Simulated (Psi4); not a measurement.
**AlH₃Br (charge −1): single-point calculation**

- system: AlH₃Br, charge −1, SMILES [AlH3-][Br]
- method: CEPA(1)/def2-SVP, RHF (Psi4 1.11)

The geometry comes from this level: GFN2-xTB.

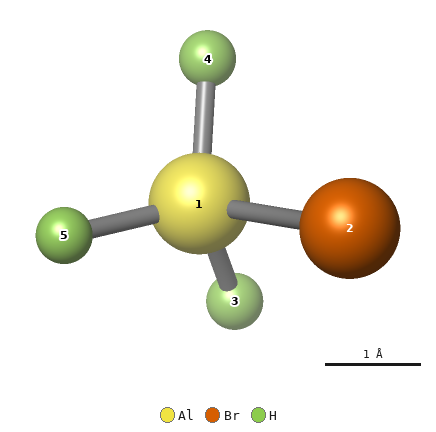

**Figure 1.** The structure as given in the input (ball-and-stick view, seen at a tilt; atoms are numbered from 1 in the order of the input). Sticks mark near contacts. Bond lengths as drawn: Al–Br 2.30 Å and Al–H 1.60 Å.

Input (input.inp)
```
memory 1.6 GB

molecule system {
  -1 1
  Al     0.111890    -0.001540    -0.142390
  Br    -1.314590     0.020460     1.667290
  H      0.134100     1.487580    -0.738230
  H     -0.483530    -1.058610    -1.191520
  H      1.552130    -0.447890     0.404850
  units angstrom
}

set {
  scf_type df
  freeze_core true
}

e_tot = energy('cepa(1)/def2-SVP')
print_variables()
```

Hardware: 1 thread of Intel Xeon (Sapphire Rapids), 64 GiB of memory available, shared host.

Run as:
```bash
psi4 -n 1 input.inp input.out
```

Log
```
Psi4 1.11 release

   => Loading Basis Set <=

    Name: DEF2-SVP
    Role: ORBITAL
    Keyword: BASIS

         ---------------------------------------------------------
                                   SCF
                              RHF Reference
                        1 Threads,   1525 MiB Core
         ---------------------------------------------------------

  ==> Geometry <==

    Molecular point group: c1
    Full point group: C1

    Geometry (in Angstrom), charge = -1, multiplicity = 1:

       Center              X                  Y                   Z               Mass
    ------------   -----------------  -----------------  -----------------  -----------------
         AL           1.025506600963    -0.015807368299    -1.301012278996    26.981538530000
         BR          -0.400973399037     0.006192631701     0.508667721004    78.918337600000
         H            1.047716600963     1.473312631701    -1.896852278996     1.007825032230
         H            0.430086600963    -1.072877368299    -2.350142278996     1.007825032230
         H            2.465746600963    -0.462157368299    -0.753772278996     1.007825032230

  Running in c1 symmetry.

  Rotational constants: A =      2.36713  B =      0.13557  C =      0.13556 [cm^-1]
  Rotational constants: A =  70964.67581  B =   4064.20572  C =   4064.07738 [MHz]
  Nuclear repulsion =  135.491188505675325

  Charge       = -1
  Multiplicity = 1
  Electrons    = 52
  Nalpha       = 26
  Nbeta        = 26

  ==> Algorithm <==

  SCF Algorithm Type is DF.
  DIIS enabled.
  MOM disabled.
  Fractional occupation disabled.
  Guess Type is SAD.
  Energy threshold   = 1.00e-08
  Density threshold  = 1.00e-08
  Integral threshold = 1.00e-12

  ==> Primary Basis <==

  Basis Set: DEF2-SVP
    Blend: DEF2-SVP
    Number of shells: 29
    Number of basis functions: 65
    Number of Cartesian functions: 69
    Spherical Harmonics?: true
    Max angular momentum: 2

   => Loading Basis Set <=

    Name: (DEF2-SVP AUX)
    Role: JKFIT
    Keyword: DF_BASIS_SCF

  ==> Integral Setup <==

  DFHelper Memory: AOs need 0.017 GiB; user supplied 1.118 GiB.
  SCF_SUBTYPE=INCORE selected. In-core MEM_DF algorithm will be used.
  Using in-core AOs.

  ==> MemDFJK: Density-Fitted J/K Matrices <==

    J tasked:                   Yes
    K tasked:                   Yes
    wK tasked:                   No
    Memory [MiB]:              1144
    Algorithm:                 Core
    Schwarz Cutoff:           1E-12
    Mask sparsity (%):       0.7101
    Fitting Condition:        1E-10

   => Auxiliary Basis Set <=

  Basis Set: (DEF2-SVP AUX)
    Blend: DEF2-UNIVERSAL-JKFIT
    Number of shells: 116
    Number of basis functions: 448
    Number of Cartesian functions: 586
    Spherical Harmonics?: true
    Max angular momentum: 5

  Minimum eigenvalue in the overlap matrix is 1.8754578026E-02.
  Reciprocal condition number of the overlap matrix is 4.8032740605E-03.
    Using symmetric orthogonalization.

  ==> Pre-Iterations <==

  SCF Guess: Superposition of Atomic Densities via on-the-fly atomic UHF (no occupation information).

   -------------------------
    Irrep   Nso     Nmo
   -------------------------
     A         65      65
   -------------------------
    Total      65      65
   -------------------------

  ==> Iterations <==

                           Total Energy        Delta E     RMS |[F,P]|

   @DF-RHF iter SAD: -2813.45759450952482   -2.81346e+03   0.00000e+00
   @DF-RHF iter   1: -2815.57018975429037   -2.11260e+00   1.65406e-02 ADIIS/DIIS
   @DF-RHF iter   2: -2815.73422834765552   -1.64039e-01   8.88591e-03 ADIIS/DIIS
   @DF-RHF iter   3: -2815.78168776513485   -4.74594e-02   3.36905e-04 ADIIS/DIIS
   @DF-RHF iter   4: -2815.78195449259056   -2.66727e-04   6.06128e-05 DIIS
   @DF-RHF iter   5: -2815.78197682646623   -2.23339e-05   1.43495e-05 DIIS
   @DF-RHF iter   6: -2815.78197810841857   -1.28195e-06   2.96275e-06 DIIS
   @DF-RHF iter   7: -2815.78197814633495   -3.79164e-08   4.73564e-07 DIIS
   @DF-RHF iter   8: -2815.78197814778969   -1.45474e-09   9.47335e-08 DIIS
   @DF-RHF iter   9: -2815.78197814785062   -6.09361e-11   1.80397e-08 DIIS
   @DF-RHF iter  10: -2815.78197814785426   -3.63798e-12   3.34380e-09 DIIS
  Energy and wave function converged.

  ==> Post-Iterations <==

    Orbital Energies [Eh]
    ---------------------

    Doubly Occupied:

       1A   -489.747988     2A    -64.916986     3A    -58.288369
       4A    -58.288010     5A    -58.288009     6A    -58.231422
       7A     -9.608192     8A     -7.221605     9A     -7.218252
      10A     -7.218251    11A     -4.665819    12A     -2.984975
      13A     -2.983091    14A     -2.983089    15A     -2.962760
      16A     -2.961491    17A     -2.961490    18A     -2.958378
      19A     -2.958378    20A     -0.787908    21A     -0.374616
      22A     -0.247744    23A     -0.246672    24A     -0.246617
      25A     -0.194959    26A     -0.194896

    Virtual:

      27A      0.317458    28A      0.360348    29A      0.361721
      30A      0.361866    31A      0.460481    32A      0.629040
      33A      0.629077    34A      0.639388    35A      0.740294
      36A      0.740335    37A      0.797695    38A      0.853399
      39A      0.853506    40A      0.865019    41A      0.940660
      42A      0.940686    43A      1.019615    44A      1.019642
      45A      1.052083    46A      1.150781    47A      1.150830
      48A      1.236932    49A      1.305127    50A      1.305332
      51A      1.521115    52A      1.875329    53A      2.005517
      54A      2.005743    55A      2.082265    56A      2.167187
      57A      2.167470    58A      2.405619    59A      2.630647
      60A      2.630800    61A      4.118039    62A      4.118044
      63A      4.169415    64A      4.169437    65A      4.348810

    Final Occupation by Irrep:
              A
    DOCC [    26 ]
    NA   [    26 ]
    NB   [    26 ]

  @DF-RHF Final Energy: -2815.78197814785426

   => Energetics <=

    Nuclear Repulsion Energy =            135.4911885056753249
    One-Electron Energy =               -4203.0663971628691797
    Two-Electron Energy =                1251.7932305093395371
    Total Energy =                      -2815.7819781478542609

Computation Completed

Properties will be evaluated at   0.000000,   0.000000,   0.000000 [a0]

Properties computed using the SCF density matrix

 Multipole Moments:

 ------------------------------------------------------------------------------------
     Multipole            Electronic (a.u.)      Nuclear  (a.u.)        Total (a.u.)
 ------------------------------------------------------------------------------------

 L = 1.  Multiply by 2.5417464519 to convert [e a0] to [Debye]
 Dipole X            :         -7.3128689            6.1247283           -1.1881406
 Dipole Y            :          0.1144096           -0.0953854            0.0190242
 Dipole Z            :          9.2732128           -7.7678255            1.5053873
 Magnitude           :                                                    1.9178714

 ------------------------------------------------------------------------------------

	total time  =          1 seconds =       0.02 minutes
 MINTS: Wrapper to libmints.

   Calculation information:
      Number of threads:                 1
      Number of atoms:                   5
      Number of AO shells:              29
      Number of SO shells:              29
      Number of primitives:             63
      Number of atomic orbitals:        69
      Number of basis functions:        65

      Number of irreps:                  1
      Integral cutoff                 1.00e-12
      Number of functions per irrep: [  65 ]

 OEINTS: Overlap, kinetic, potential, dipole, and quadrupole integrals
         stored in file 35.

      Computing two-electron integrals...done
      Computed 1913996 non-zero two-electron integrals.
        Stored in file 33.

        ==> Transform all two-electron integrals <==

	Presorting SO-basis two-electron integrals.
	Sorting File: SO Ints (nn|nn) nbuckets = 1
	Constructing frozen core operators
	Starting first half-transformation.
	Sorting half-transformed integrals.
	First half integral transformation complete.
	Starting second half-transformation.
	Two-electron integral transformation complete.

	total time  =          0 seconds =       0.00 minutes

        **********************************************************
        *                                                        *
        *                   CCSD Integral Sort                   *
        *                                                        *
        **********************************************************

        CC integral sort will use                     27.85 mb

        Number of (ab|cd) temporary files:                2
        Number of (ab|ci) temporary files:                3
        Starting temporary file number:                 270

        Initial sort........done.

        Sort (IJ|KL)........done.
        Sort (IJ|KA) 1/2....done.
        Sort (IJ|KA) 2/2....done.
        Sort (IA|JB)........done.
        Sort (IJ|AB)........done.
        Sort (IA|BC) 1/3....done.
        Sort (IA|BC) 2/3....done.
        Sort (IA|BC) 3/3....done.
        Sort (AB|CD) 1/2....done.
        Sort (AB|CD) 2/2....done.

	total time  =          1 seconds =       0.02 minutes

        *******************************************************
        *                                                     *
        *                       CEPA(1)                       *
        *        Coupled Electron Pair Approximation          *
        *                                                     *
        *                                                     *
        *******************************************************

  ==> Input parameters <==

        Freeze core orbitals?                 yes
        Use frozen natural orbitals?           no
        r_convergence:                  1.000e-07
        e_convergence:                  1.000e-06
        Number of DIIS vectors:                 8
        Number of frozen core orbitals:        14
        Number of active occupied orbitals:    12
        Number of active virtual orbitals:     39
        Number of frozen virtual orbitals:      0

  ==> Memory <==

        available memory =                           1525.88 mb
        minimum memory requirements for QCISD =         5.05 mb
        (T) algorithm:                                  3.93 mb (low-memory)
        memory requirements for QCISD(T) =              3.93 mb

  ==> Define tiling <==

        v(ab,cd) diagrams will be evaluated in   1 blocks.
        v(ab,ci) diagrams will be evaluated in   1 blocks over ov2.
        v(ab,ci) diagrams will be evaluated in   1 blocks over ov.

  Allocate cpu memory (    10.48 mb).....done.
  Initialize cpu memory..................done.

  Begin CEPA(1) iterations

   Iter  DIIS          Energy       d(Energy)          |d(T)|     time
      0   0 1   -0.3193407735   -0.3193407735    0.2761084165        0
      1   1 1   -0.3327349991   -0.0133942256    0.0527412983        0
      2   2 1   -0.3440499122   -0.0113149130    0.0174090576        0
      3   3 1   -0.3437839424    0.0002659698    0.0046362128        0
      4   4 1   -0.3438044749   -0.0000205325    0.0016400207        0
      5   5 1   -0.3438428588   -0.0000383839    0.0004156349        0
      6   6 1   -0.3438316110    0.0000112478    0.0001113198        0
      7   7 1   -0.3438326964   -0.0000010854    0.0000328204        0
      8   8 1   -0.3438331565   -0.0000004602    0.0000090021        0
      9   8 2   -0.3438329134    0.0000002431    0.0000028369        0
     10   8 3   -0.3438330064   -0.0000000930    0.0000008989        1
     11   8 4   -0.3438330104   -0.0000000040    0.0000002502        0
     12   8 5   -0.3438330239   -0.0000000134    0.0000000739        0

  CEPA(1) iterations converged!

        OS SCS-MP2 correlation energy:          -0.282598121197
        SS SCS-MP2 correlation energy:          -0.027947446404
        SCS-MP2 correlation energy:             -0.310545567601
      * SCS-MP2 total energy:                -2816.092523715455

        OS MP2 correlation energy:              -0.235498434331
        SS MP2 correlation energy:              -0.083842339212
        MP2 correlation energy:                 -0.319340773543
      * MP2 total energy:                    -2816.101318921397

        OS CEPA(1) correlation energy:          -0.265144516486
        SS CEPA(1) correlation energy:          -0.078688507379
        CEPA(1) correlation energy:             -0.343833023865
      * CEPA(1) total energy:                -2816.125811171719

  Total time for CEPA(1) iterations:       0.53 s (user)
                                        0.31 s (system)
                                           1 s (total)

  Time per iteration:                   0.04 s (user)
                                        0.03 s (system)
                                        0.08 s (total)

	total time  =          1 seconds =       0.02 minutes

  Variable Map:
  ----------------------------------------------------------------------------
  "CEPA(1) CORRELATION ENERGY"               =>      -0.343833023865
  "CEPA(1) DOUBLES ENERGY"                   =>      -0.343833023865
  "CEPA(1) OPPOSITE-SPIN CORRELATION ENERGY" =>      -0.265144516486
  "CEPA(1) SAME-SPIN CORRELATION ENERGY"     =>      -0.078688507379
  "CEPA(1) SINGLES ENERGY"                   =>       0.000000000000
  "CEPA(1) TOTAL ENERGY"                     =>   -2816.125811171719
  "CURRENT CORRELATION ENERGY"               =>      -0.343833023865
  "CURRENT ENERGY"                           =>   -2816.125811171719
  "CURRENT REFERENCE ENERGY"                 =>   -2815.781978147854
  "DD SOLVATION ENERGY"                      =>       0.000000000000
  "HF KINETIC ENERGY"                        =>    2815.836915170402
  "HF POTENTIAL ENERGY"                      =>   -5631.618893318257
  "HF TOTAL ENERGY"                          =>   -2815.781978147854
  "HF VIRIAL RATIO"                          =>       1.999980489984
  "MP2 CORRELATION ENERGY"                   =>      -0.319340773543
  "MP2 DOUBLES ENERGY"                       =>      -0.319340773543
  "MP2 OPPOSITE-SPIN CORRELATION ENERGY"     =>      -0.235498434331
  "MP2 SAME-SPIN CORRELATION ENERGY"         =>      -0.083842339212
  "MP2 SINGLES ENERGY"                       =>       0.000000000000
  "MP2 TOTAL ENERGY"                         =>   -2816.101318921397
  "NUCLEAR REPULSION ENERGY"                 =>     135.491188505675
  "ONE-ELECTRON ENERGY"                      =>   -4203.066397162869
  "PCM POLARIZATION ENERGY"                  =>       0.000000000000
  "PE ENERGY"                                =>       0.000000000000
  "SCF ITERATION ENERGY"                     =>   -2815.781978147854
  "SCF ITERATIONS"                           =>      10.000000000000
  "SCF TOTAL ENERGY"                         =>   -2815.781978147854
  "TWO-ELECTRON ENERGY"                      =>    1251.793230509340

  Array Variable Map:
  ----------------------------------------------------------------------------
  "CURRENT DIPOLE"                           =>      -1.188140550050 ... 1.505387263849 1 by 3
  "SCF DIPOLE"                               =>      -1.188140550050 ... 1.505387263849 1 by 3
  "SCF TOTAL ENERGIES"                       =>   -2813.457594509525 ... -2815.781978147854 1 by 11

    Psi4 run time: 0:00:03.72
```

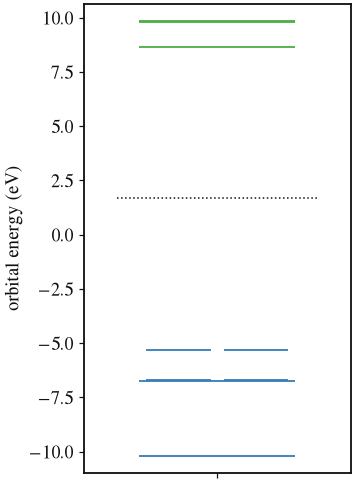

**Figure 2.** Orbital energies near the frontier (SCF reference); the dotted line parts filled from empty levels, and levels within 0.02 eV of each other stand side by side. Highest filled −5.30 eV, lowest empty 8.64 eV, 13.94 eV apart.

Key numbers

| quantity | value |
| --- | --- |
| outcome | converged |
| total energy | −2816.125811 hartree |
| SCF energy | −2815.781978 hartree |
| MP2 energy | −2816.101319 hartree |
| correlation energy | −0.343833 hartree |
| basis functions | 65 |
| HOMO of the SCF reference | −5.30 eV |
| LUMO of the SCF reference | 8.64 eV |
| wall time | 5.1 s |
| peak memory | 0.3 GiB |
